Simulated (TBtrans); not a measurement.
# Conductance against thickness: layers of HfN(001) between W(100) leads

Runs of layers of HfN(001) between W(100) leads, by PBE in SIESTA and TBtrans, DZP basis; each point is a run of its own. Spin–orbit coupling is left out. Both spins are treated alike.

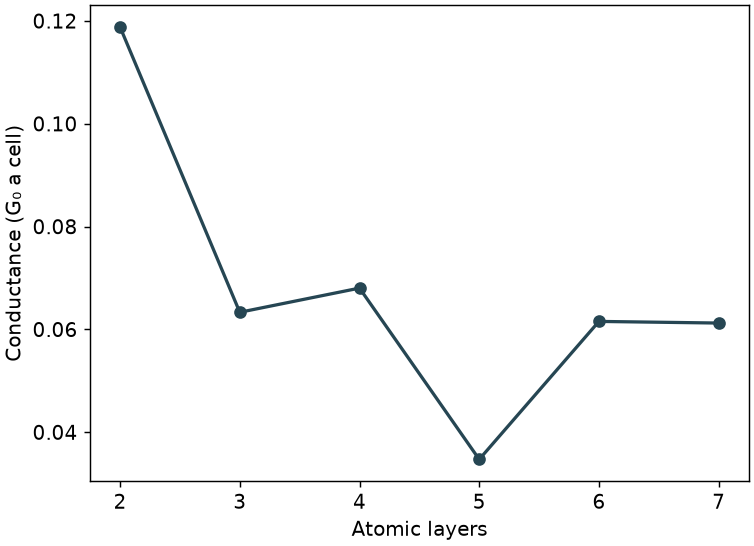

With two layers the conductance is 0.119 G₀ a cell, with seven it is 0.0612. It rises and falls from point to point rather than steadily; interference in the film and the limited mesh of k-points can both do that.

Values given without a source come from calculations.

Wall times in the study that this comes from, which may hold more runs than are used here (TBtrans, transmission, PBE, k-mesh 8×8×2, basis DZP, transverse mesh 16×16), all on 4 MPI ranks of Arm Neoverse V1, shared host:

| formula | atoms | wall time |
| --- | --- | --- |
| HfW6N | 16 | 84 s |
| Hf3W13N3 | 19 | 90 s |
| HfW3N | 20 | 92 s |
| Hf5W13N5 | 23 | 96 s |
| HfW2N | 24 | 1.7 min |
| Hf7W13N7 | 27 | 1.8 min |

Each time is that of one step. Some steps read the files of earlier runs, which need not all be listed here.
